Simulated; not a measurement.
# Molecular dynamics of CH2NOSe (charge +1) (part 1 of 5)

- system: CH2NOSe, charge +1
- method: RKS PBE0-D4/def2-SVP

It belongs to a series of runs on one base structure; here: dynamics from the highest image of the converged band. Figures and captions count atoms from 1; the log counts them from 0 in places.

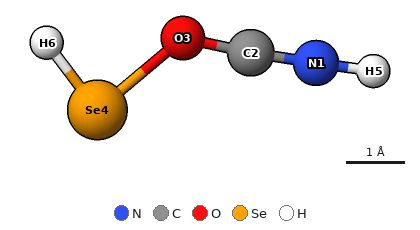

Figure 1. The starting structure (ball-and-stick view, seen on its broad side; atoms are numbered from 1 in the order of the input).

The input:
```yaml
crystal:
  periodic: [false, false, false]
  atoms:
    - { symbol: "N", position_ang: [1.811772, -0.273482, -0.077844] }
    - { symbol: C, position_ang: [0.705459, -0.003518, 0.116058] }
    - { symbol: O, position_ang: [-0.439014, 0.315469, 0.37626] }
    - { symbol: Se, position_ang: [-2.058047, -0.148442, -0.599195] }
    - { symbol: H, position_ang: [2.784424, -0.505408, -0.232695] }
    - { symbol: H, position_ang: [-2.804605, 0.615372, 0.417416] }
total_charge: 1
basis:
  gaussian: { orbitals: def2-SVP }
hamiltonian:
  xc: pbe0
  dispersion: d4
md:
  timestep: 0.5
  n_steps: 200
  ensemble: nve
  temperature: 300.0
  initial_velocities: maxwell_boltzmann
  seed: 7346
```

Machine: 2 threads of Intel Xeon (Granite Rapids), 16 GiB of memory available, shared host.

Run as:
```bash
dft run input.yaml --threads 2 --pin off --max-ram 3072MiB --backend cpu --events-out ev --progress --plain --runs-dir out
```

Output:
```
Engine: dft, x86_64-unknown-linux-gnu
Functional definition: PBE0
  parameter a = 0.25
  parameter kappa = 0.804
  parameter beta = 0.06672455060314922
  exchange = (1 - a)*pbe_x(kappa = kappa, mu = beta*pi^2/3) + a*exact_x
  correlation = pbe_c(beta = beta)
898 factors; integrals over basis functions are off by at most 3.5e-4 eV
mean field evaluation 1: about -69914.7590 eV, gradient 6.2e1 eV
mean field evaluation 2: about -69905.4138 eV, gradient 8.9e1 eV
mean field evaluation 4: about -69922.0915 eV, gradient 4.8e0 eV
mean field evaluation 8: about -69922.1711 eV, gradient 5.9e-1 eV
mean field evaluation 16: about -69922.1720 eV, gradient 5.3e-5 eV
mean field -69922.17199077 eV, -2569.5924257105 hartree, gradient 5.3e-5 eV, S^2 0.000000; 0 other end points of the search recorded, 0 dependent functions left out
the calculation of the forces begins
reference -69922.17201044 eV, -2569.5924264331 hartree; 28, 28 occupied and 56, 56 virtual orbitals, 898 factors
md step     0: t =     0.00 fs  T =   300.0 K  F+E_penalty+E_count = -69922.25187042 eV  E_kin = 0.155112 eV  conserved = -69922.09675842 eV  (28 SCF iters)
these checks for a lower state are left out or cut short: starts, cluster_reference, orbital_swaps, neighbouring_geometries, increment
898 factors; integrals over basis functions are off by at most 3.4e-4 eV
mean field -69922.17041504 eV, -2569.5923678034 hartree, gradient 2.4e-5 eV, S^2 0.000000; 0 other end points of the search recorded, 0 dependent functions left out
the calculation of the forces begins
reference -69922.17043471 eV, -2569.5923685263 hartree; 28, 28 occupied and 56, 56 virtual orbitals, 898 factors
md step     1: t =     0.50 fs  T =   297.1 K  F+E_penalty+E_count = -69922.25031982 eV  E_kin = 0.153593 eV  conserved = -69922.09672640 eV  (34 SCF iters)
[... from here on the SCF iterations and repeated set-up lines of each step are left out, up to the last step ...]
md step     2: t =     1.00 fs  T =   289.1 K  F+E_penalty+E_count = -69922.24612669 eV  E_kin = 0.149471 eV  conserved = -69922.09665566 eV  (34 SCF iters)
md step     3: t =     1.50 fs  T =   278.1 K  F+E_penalty+E_count = -69922.24037231 eV  E_kin = 0.143797 eV  conserved = -69922.09657575 eV  (34 SCF iters)
md step     4: t =     2.00 fs  T =   266.5 K  F+E_penalty+E_count = -69922.23429209 eV  E_kin = 0.137775 eV  conserved = -69922.09651736 eV  (34 SCF iters)
md step     5: t =     2.50 fs  T =   255.9 K  F+E_penalty+E_count = -69922.22880500 eV  E_kin = 0.132307 eV  conserved = -69922.09649780 eV  (34 SCF iters)
md step     6: t =     3.00 fs  T =   247.0 K  F+E_penalty+E_count = -69922.22424324 eV  E_kin = 0.127729 eV  conserved = -69922.09651436 eV  (35 SCF iters)
md step     7: t =     3.50 fs  T =   239.5 K  F+E_penalty+E_count = -69922.22038627 eV  E_kin = 0.123837 eV  conserved = -69922.09654909 eV  (33 SCF iters)
md step     8: t =     4.00 fs  T =   232.4 K  F+E_penalty+E_count = -69922.21672896 eV  E_kin = 0.120148 eV  conserved = -69922.09658091 eV  (34 SCF iters)
md step     9: t =     4.50 fs  T =   224.8 K  F+E_penalty+E_count = -69922.21280312 eV  E_kin = 0.116207 eV  conserved = -69922.09659638 eV  (34 SCF iters)
md step    10: t =     5.00 fs  T =   216.2 K  F+E_penalty+E_count = -69922.20838724 eV  E_kin = 0.111794 eV  conserved = -69922.09659372 eV  (34 SCF iters)
md step    11: t =     5.50 fs  T =   206.9 K  F+E_penalty+E_count = -69922.20353778 eV  E_kin = 0.106958 eV  conserved = -69922.09658026 eV  (35 SCF iters)
md step    12: t =     6.00 fs  T =   197.1 K  F+E_penalty+E_count = -69922.19847614 eV  E_kin = 0.101909 eV  conserved = -69922.09656703 eV  (28 SCF iters)
md step    13: t =     6.50 fs  T =   187.3 K  F+E_penalty+E_count = -69922.19341587 eV  E_kin = 0.096853 eV  conserved = -69922.09656264 eV  (27 SCF iters)
md step    14: t =     7.00 fs  T =   177.6 K  F+E_penalty+E_count = -69922.18842164 eV  E_kin = 0.091851 eV  conserved = -69922.09657105 eV  (27 SCF iters)
md step    15: t =     7.50 fs  T =   167.8 K  F+E_penalty+E_count = -69922.18335780 eV  E_kin = 0.086771 eV  conserved = -69922.09658726 eV  (27 SCF iters)
md step    16: t =     8.00 fs  T =   157.4 K  F+E_penalty+E_count = -69922.17796532 eV  E_kin = 0.081366 eV  conserved = -69922.09659968 eV  (27 SCF iters)
md step    17: t =     8.50 fs  T =   145.9 K  F+E_penalty+E_count = -69922.17204800 eV  E_kin = 0.075454 eV  conserved = -69922.09659365 eV  (28 SCF iters)
md step    18: t =     9.00 fs  T =   133.7 K  F+E_penalty+E_count = -69922.16570264 eV  E_kin = 0.069144 eV  conserved = -69922.09655895 eV  (28 SCF iters)
md step    19: t =     9.50 fs  T =   121.8 K  F+E_penalty+E_count = -69922.15947313 eV  E_kin = 0.062975 eV  conserved = -69922.09649848 eV  (28 SCF iters)
md step    20: t =    10.00 fs  T =   111.9 K  F+E_penalty+E_count = -69922.15429740 eV  E_kin = 0.057865 eV  conserved = -69922.09643220 eV  (26 SCF iters)
md step    21: t =    10.50 fs  T =   106.0 K  F+E_penalty+E_count = -69922.15119365 eV  E_kin = 0.054803 eV  conserved = -69922.09639080 eV  (27 SCF iters)
md step    22: t =    11.00 fs  T =   105.2 K  F+E_penalty+E_count = -69922.15079014 eV  E_kin = 0.054391 eV  conserved = -69922.09639926 eV  (27 SCF iters)
md step    23: t =    11.50 fs  T =   109.2 K  F+E_penalty+E_count = -69922.15294675 eV  E_kin = 0.056486 eV  conserved = -69922.09646045 eV  (27 SCF iters)
md step    24: t =    12.00 fs  T =   116.4 K  F+E_penalty+E_count = -69922.15671315 eV  E_kin = 0.060162 eV  conserved = -69922.09655129 eV  (27 SCF iters)
md step    25: t =    12.50 fs  T =   123.9 K  F+E_penalty+E_count = -69922.16068118 eV  E_kin = 0.064046 eV  conserved = -69922.09663502 eV  (27 SCF iters)
md step    26: t =    13.00 fs  T =   129.3 K  F+E_penalty+E_count = -69922.16354881 eV  E_kin = 0.066869 eV  conserved = -69922.09667983 eV  (27 SCF iters)
md step    27: t =    13.50 fs  T =   131.4 K  F+E_penalty+E_count = -69922.16460695 eV  E_kin = 0.067933 eV  conserved = -69922.09667379 eV  (34 SCF iters)
md step    28: t =    14.00 fs  T =   130.2 K  F+E_penalty+E_count = -69922.16393466 eV  E_kin = 0.067309 eV  conserved = -69922.09662590 eV  (27 SCF iters)
md step    29: t =    14.50 fs  T =   127.1 K  F+E_penalty+E_count = -69922.16227110 eV  E_kin = 0.065713 eV  conserved = -69922.09655818 eV  (27 SCF iters)
md step    30: t =    15.00 fs  T =   124.1 K  F+E_penalty+E_count = -69922.16067383 eV  E_kin = 0.064178 eV  conserved = -69922.09649597 eV  (27 SCF iters)
md step    31: t =    15.50 fs  T =   123.1 K  F+E_penalty+E_count = -69922.16012018 eV  E_kin = 0.063661 eV  conserved = -69922.09645934 eV  (27 SCF iters)
md step    32: t =    16.00 fs  T =   125.2 K  F+E_penalty+E_count = -69922.16118834 eV  E_kin = 0.064730 eV  conserved = -69922.09645799 eV  (27 SCF iters)
md step    33: t =    16.50 fs  T =   130.4 K  F+E_penalty+E_count = -69922.16390319 eV  E_kin = 0.067414 eV  conserved = -69922.09648939 eV  (27 SCF iters)
md step    34: t =    17.00 fs  T =   137.8 K  F+E_penalty+E_count = -69922.16777807 eV  E_kin = 0.071238 eV  conserved = -69922.09653991 eV  (27 SCF iters)
md step    35: t =    17.50 fs  T =   145.9 K  F+E_penalty+E_count = -69922.17203116 eV  E_kin = 0.075442 eV  conserved = -69922.09658949 eV  (27 SCF iters)
md step    36: t =    18.00 fs  T =   153.3 K  F+E_penalty+E_count = -69922.17589914 eV  E_kin = 0.079280 eV  conserved = -69922.09661959 eV  (27 SCF iters)
md step    37: t =    18.50 fs  T =   159.2 K  F+E_penalty+E_count = -69922.17892195 eV  E_kin = 0.082300 eV  conserved = -69922.09662206 eV  (27 SCF iters)
md step    38: t =    19.00 fs  T =   163.3 K  F+E_penalty+E_count = -69922.18106268 eV  E_kin = 0.084458 eV  conserved = -69922.09660422 eV  (28 SCF iters)
md step    39: t =    19.50 fs  T =   166.3 K  F+E_penalty+E_count = -69922.18259087 eV  E_kin = 0.086006 eV  conserved = -69922.09658507 eV  (28 SCF iters)
md step    40: t =    20.00 fs  T =   168.7 K  F+E_penalty+E_count = -69922.18379219 eV  E_kin = 0.087210 eV  conserved = -69922.09658267 eV  (28 SCF iters)
md step    41: t =    20.50 fs  T =   170.4 K  F+E_penalty+E_count = -69922.18469604 eV  E_kin = 0.088095 eV  conserved = -69922.09660126 eV  (27 SCF iters)
md step    42: t =    21.00 fs  T =   171.0 K  F+E_penalty+E_count = -69922.18501837 eV  E_kin = 0.088392 eV  conserved = -69922.09662638 eV  (27 SCF iters)
md step    43: t =    21.50 fs  T =   169.7 K  F+E_penalty+E_count = -69922.18437710 eV  E_kin = 0.087741 eV  conserved = -69922.09663570 eV  (26 SCF iters)
md step    44: t =    22.00 fs  T =   166.4 K  F+E_penalty+E_count = -69922.18263137 eV  E_kin = 0.086017 eV  conserved = -69922.09661391 eV  (27 SCF iters)
md step    45: t =    22.50 fs  T =   161.6 K  F+E_penalty+E_count = -69922.18011271 eV  E_kin = 0.083549 eV  conserved = -69922.09656420 eV  (26 SCF iters)
md step    46: t =    23.00 fs  T =   156.8 K  F+E_penalty+E_count = -69922.17758648 eV  E_kin = 0.081081 eV  conserved = -69922.09650521 eV  (27 SCF iters)
md step    47: t =    23.50 fs  T =   153.8 K  F+E_penalty+E_count = -69922.17596377 eV  E_kin = 0.079502 eV  conserved = -69922.09646220 eV  (27 SCF iters)
md step    48: t =    24.00 fs  T =   153.7 K  F+E_penalty+E_count = -69922.17591070 eV  E_kin = 0.079456 eV  conserved = -69922.09645460 eV  (26 SCF iters)
md step    49: t =    24.50 fs  T =   156.8 K  F+E_penalty+E_count = -69922.17754310 eV  E_kin = 0.081055 eV  conserved = -69922.09648791 eV  (26 SCF iters)
md step    50: t =    25.00 fs  T =   162.0 K  F+E_penalty+E_count = -69922.18033718 eV  E_kin = 0.083786 eV  conserved = -69922.09655154 eV  (34 SCF iters)
md step    51: t =    25.50 fs  T =   167.6 K  F+E_penalty+E_count = -69922.18329163 eV  E_kin = 0.086669 eV  conserved = -69922.09662295 eV  (34 SCF iters)
md step    52: t =    26.00 fs  T =   171.4 K  F+E_penalty+E_count = -69922.18528247 eV  E_kin = 0.088607 eV  conserved = -69922.09667539 eV  (34 SCF iters)
md step    53: t =    26.50 fs  T =   171.7 K  F+E_penalty+E_count = -69922.18548496 eV  E_kin = 0.088798 eV  conserved = -69922.09668690 eV  (34 SCF iters)
md step    54: t =    27.00 fs  T =   168.4 K  F+E_penalty+E_count = -69922.18370960 eV  E_kin = 0.087059 eV  conserved = -69922.09665093 eV  (35 SCF iters)
md step    55: t =    27.50 fs  T =   162.3 K  F+E_penalty+E_count = -69922.18050645 eV  E_kin = 0.083927 eV  conserved = -69922.09657952 eV  (34 SCF iters)
md step    56: t =    28.00 fs  T =   155.7 K  F+E_penalty+E_count = -69922.17697748 eV  E_kin = 0.080478 eV  conserved = -69922.09649988 eV  (34 SCF iters)
md step    57: t =    28.50 fs  T =   150.7 K  F+E_penalty+E_count = -69922.17435531 eV  E_kin = 0.077913 eV  conserved = -69922.09644267 eV  (28 SCF iters)
md step    58: t =    29.00 fs  T =   149.1 K  F+E_penalty+E_count = -69922.17353105 eV  E_kin = 0.077104 eV  conserved = -69922.09642748 eV  (34 SCF iters)
md step    59: t =    29.50 fs  T =   151.4 K  F+E_penalty+E_count = -69922.17475153 eV  E_kin = 0.078297 eV  conserved = -69922.09645415 eV  (34 SCF iters)
md step    60: t =    30.00 fs  T =   156.9 K  F+E_penalty+E_count = -69922.17761786 eV  E_kin = 0.081113 eV  conserved = -69922.09650516 eV  (34 SCF iters)
md step    61: t =    30.50 fs  T =   164.0 K  F+E_penalty+E_count = -69922.18135078 eV  E_kin = 0.084794 eV  conserved = -69922.09655671 eV  (34 SCF iters)
md step    62: t =    31.00 fs  T =   171.3 K  F+E_penalty+E_count = -69922.18515688 eV  E_kin = 0.088566 eV  conserved = -69922.09659064 eV  (34 SCF iters)
md step    63: t =    31.50 fs  T =   177.8 K  F+E_penalty+E_count = -69922.18851273 eV  E_kin = 0.091912 eV  conserved = -69922.09660076 eV  (34 SCF iters)
md step    64: t =    32.00 fs  T =   183.1 K  F+E_penalty+E_count = -69922.19126496 eV  E_kin = 0.094673 eV  conserved = -69922.09659197 eV  (34 SCF iters)
md step    65: t =    32.50 fs  T =   187.6 K  F+E_penalty+E_count = -69922.19355283 eV  E_kin = 0.096976 eV  conserved = -69922.09657646 eV  (34 SCF iters)
md step    66: t =    33.00 fs  T =   191.6 K  F+E_penalty+E_count = -69922.19562382 eV  E_kin = 0.099058 eV  conserved = -69922.09656604 eV  (34 SCF iters)
md step    67: t =    33.50 fs  T =   195.5 K  F+E_penalty+E_count = -69922.19764262 eV  E_kin = 0.101074 eV  conserved = -69922.09656836 eV  (33 SCF iters)
md step    68: t =    34.00 fs  T =   199.2 K  F+E_penalty+E_count = -69922.19956973 eV  E_kin = 0.102986 eV  conserved = -69922.09658349 eV  (33 SCF iters)
md step    69: t =    34.50 fs  T =   202.2 K  F+E_penalty+E_count = -69922.20116262 eV  E_kin = 0.104560 eV  conserved = -69922.09660311 eV  (34 SCF iters)
md step    70: t =    35.00 fs  T =   204.0 K  F+E_penalty+E_count = -69922.20210851 eV  E_kin = 0.105495 eV  conserved = -69922.09661352 eV  (34 SCF iters)
md step    71: t =    35.50 fs  T =   204.3 K  F+E_penalty+E_count = -69922.20224102 eV  E_kin = 0.105639 eV  conserved = -69922.09660195 eV  (34 SCF iters)
md step    72: t =    36.00 fs  T =   203.4 K  F+E_penalty+E_count = -69922.20173460 eV  E_kin = 0.105169 eV  conserved = -69922.09656569 eV  (34 SCF iters)
md step    73: t =    36.50 fs  T =   202.3 K  F+E_penalty+E_count = -69922.20114007 eV  E_kin = 0.104622 eV  conserved = -69922.09651793 eV  (34 SCF iters)
md step    74: t =    37.00 fs  T =   202.5 K  F+E_penalty+E_count = -69922.20117722 eV  E_kin = 0.104693 eV  conserved = -69922.09648441 eV  (29 SCF iters)
md step    75: t =    37.50 fs  T =   204.7 K  F+E_penalty+E_count = -69922.20234062 eV  E_kin = 0.105851 eV  conserved = -69922.09648974 eV  (34 SCF iters)
md step    76: t =    38.00 fs  T =   208.9 K  F+E_penalty+E_count = -69922.20452953 eV  E_kin = 0.107989 eV  conserved = -69922.09654071 eV  (34 SCF iters)
md step    77: t =    38.50 fs  T =   213.4 K  F+E_penalty+E_count = -69922.20694902 eV  E_kin = 0.110330 eV  conserved = -69922.09661947 eV  (34 SCF iters)
md step    78: t =    39.00 fs  T =   216.0 K  F+E_penalty+E_count = -69922.20838243 eV  E_kin = 0.111690 eV  conserved = -69922.09669254 eV  (34 SCF iters)
md step    79: t =    39.50 fs  T =   214.6 K  F+E_penalty+E_count = -69922.20770194 eV  E_kin = 0.110973 eV  conserved = -69922.09672939 eV  (34 SCF iters)
md step    80: t =    40.00 fs  T =   208.2 K  F+E_penalty+E_count = -69922.20434234 eV  E_kin = 0.107627 eV  conserved = -69922.09671584 eV  (35 SCF iters)
md step    81: t =    40.50 fs  T =   197.0 K  F+E_penalty+E_count = -69922.19851738 eV  E_kin = 0.101858 eV  conserved = -69922.09665956 eV  (34 SCF iters)
md step    82: t =    41.00 fs  T =   182.8 K  F+E_penalty+E_count = -69922.19111122 eV  E_kin = 0.094529 eV  conserved = -69922.09658246 eV  (34 SCF iters)
md step    83: t =    41.50 fs  T =   167.9 K  F+E_penalty+E_count = -69922.18334095 eV  E_kin = 0.086831 eV  conserved = -69922.09651037 eV  (34 SCF iters)
md step    84: t =    42.00 fs  T =   154.5 K  F+E_penalty+E_count = -69922.17634740 eV  E_kin = 0.079883 eV  conserved = -69922.09646471 eV  (27 SCF iters)
md step    85: t =    42.50 fs  T =   143.9 K  F+E_penalty+E_count = -69922.17085641 eV  E_kin = 0.074400 eV  conserved = -69922.09645632 eV  (27 SCF iters)
md step    86: t =    43.00 fs  T =   136.4 K  F+E_penalty+E_count = -69922.16700663 eV  E_kin = 0.070523 eV  conserved = -69922.09648326 eV  (26 SCF iters)
md step    87: t =    43.50 fs  T =   131.2 K  F+E_penalty+E_count = -69922.16438123 eV  E_kin = 0.067849 eV  conserved = -69922.09653179 eV  (27 SCF iters)
md step    88: t =    44.00 fs  T =   127.0 K  F+E_penalty+E_count = -69922.16222707 eV  E_kin = 0.065646 eV  conserved = -69922.09658078 eV  (27 SCF iters)
md step    89: t =    44.50 fs  T =   122.2 K  F+E_penalty+E_count = -69922.15978728 eV  E_kin = 0.063178 eV  conserved = -69922.09660956 eV  (27 SCF iters)
md step    90: t =    45.00 fs  T =   116.1 K  F+E_penalty+E_count = -69922.15662160 eV  E_kin = 0.060014 eV  conserved = -69922.09660726 eV  (27 SCF iters)
md step    91: t =    45.50 fs  T =   108.7 K  F+E_penalty+E_count = -69922.15276899 eV  E_kin = 0.056190 eV  conserved = -69922.09657930 eV  (28 SCF iters)
md step    92: t =    46.00 fs  T =   100.8 K  F+E_penalty+E_count = -69922.14866014 eV  E_kin = 0.052115 eV  conserved = -69922.09654516 eV  (28 SCF iters)
md step    93: t =    46.50 fs  T =    93.4 K  F+E_penalty+E_count = -69922.14481823 eV  E_kin = 0.048292 eV  conserved = -69922.09652660 eV  (27 SCF iters)
md step    94: t =    47.00 fs  T =    87.0 K  F+E_penalty+E_count = -69922.14152954 eV  E_kin = 0.044997 eV  conserved = -69922.09653286 eV  (30 SCF iters)
md step    95: t =    47.50 fs  T =    81.5 K  F+E_penalty+E_count = -69922.13870480 eV  E_kin = 0.042151 eV  conserved = -69922.09655369 eV  (27 SCF iters)
md step    96: t =    48.00 fs  T =    76.3 K  F+E_penalty+E_count = -69922.13603003 eV  E_kin = 0.039462 eV  conserved = -69922.09656783 eV  (28 SCF iters)
md step    97: t =    48.50 fs  T =    71.1 K  F+E_penalty+E_count = -69922.13329412 eV  E_kin = 0.036737 eV  conserved = -69922.09655693 eV  (28 SCF iters)
md step    98: t =    49.00 fs  T =    66.0 K  F+E_penalty+E_count = -69922.13066546 eV  E_kin = 0.034147 eV  conserved = -69922.09651879 eV  (28 SCF iters)
md step    99: t =    49.50 fs  T =    62.4 K  F+E_penalty+E_count = -69922.12872848 eV  E_kin = 0.032260 eV  conserved = -69922.09646827 eV  (27 SCF iters)
md step   100: t =    50.00 fs  T =    61.6 K  F+E_penalty+E_count = -69922.12825896 eV  E_kin = 0.031830 eV  conserved = -69922.09642874 eV  (28 SCF iters)
md step   101: t =    50.50 fs  T =    64.7 K  F+E_penalty+E_count = -69922.12986462 eV  E_kin = 0.033444 eV  conserved = -69922.09642028 eV  (28 SCF iters)
md step   102: t =    51.00 fs  T =    72.0 K  F+E_penalty+E_count = -69922.13367146 eV  E_kin = 0.037221 eV  conserved = -69922.09645090 eV  (28 SCF iters)
md step   103: t =    51.50 fs  T =    82.6 K  F+E_penalty+E_count = -69922.13919615 eV  E_kin = 0.042683 eV  conserved = -69922.09651341 eV  (29 SCF iters)
md step   104: t =    52.00 fs  T =    94.5 K  F+E_penalty+E_count = -69922.14545688 eV  E_kin = 0.048869 eV  conserved = -69922.09658783 eV  (29 SCF iters)
md step   105: t =    52.50 fs  T =   105.7 K  F+E_penalty+E_count = -69922.15128508 eV  E_kin = 0.054636 eV  conserved = -69922.09664866 eV  (36 SCF iters)
md step   106: t =    53.00 fs  T =   114.2 K  F+E_penalty+E_count = -69922.15572863 eV  E_kin = 0.059055 eV  conserved = -69922.09667378 eV  (36 SCF iters)
md step   107: t =    53.50 fs  T =   119.4 K  F+E_penalty+E_count = -69922.15839954 eV  E_kin = 0.061747 eV  conserved = -69922.09665287 eV  (36 SCF iters)
md step   108: t =    54.00 fs  T =   121.9 K  F+E_penalty+E_count = -69922.15962509 eV  E_kin = 0.063031 eV  conserved = -69922.09659435 eV  (36 SCF iters)
md step   109: t =    54.50 fs  T =   123.4 K  F+E_penalty+E_count = -69922.16031478 eV  E_kin = 0.063792 eV  conserved = -69922.09652312 eV  (36 SCF iters)
md step   110: t =    55.00 fs  T =   125.9 K  F+E_penalty+E_count = -69922.16157778 eV  E_kin = 0.065108 eV  conserved = -69922.09646931 eV  (28 SCF iters)
md step   111: t =    55.50 fs  T =   131.1 K  F+E_penalty+E_count = -69922.16425482 eV  E_kin = 0.067800 eV  conserved = -69922.09645453 eV  (28 SCF iters)
md step   112: t =    56.00 fs  T =   139.5 K  F+E_penalty+E_count = -69922.16858370 eV  E_kin = 0.072102 eV  conserved = -69922.09648144 eV  (27 SCF iters)
md step   113: t =    56.50 fs  T =   150.1 K  F+E_penalty+E_count = -69922.17415500 eV  E_kin = 0.077621 eV  conserved = -69922.09653430 eV  (27 SCF iters)
```

Time and hardware: the PBE0-D4/def2-SVP dynamics run behind this (6 atoms in its input) took 3.2 min on 2 threads of Intel Xeon 6975P-C (Granite Rapids). The machine was shared, and the program was a development build.
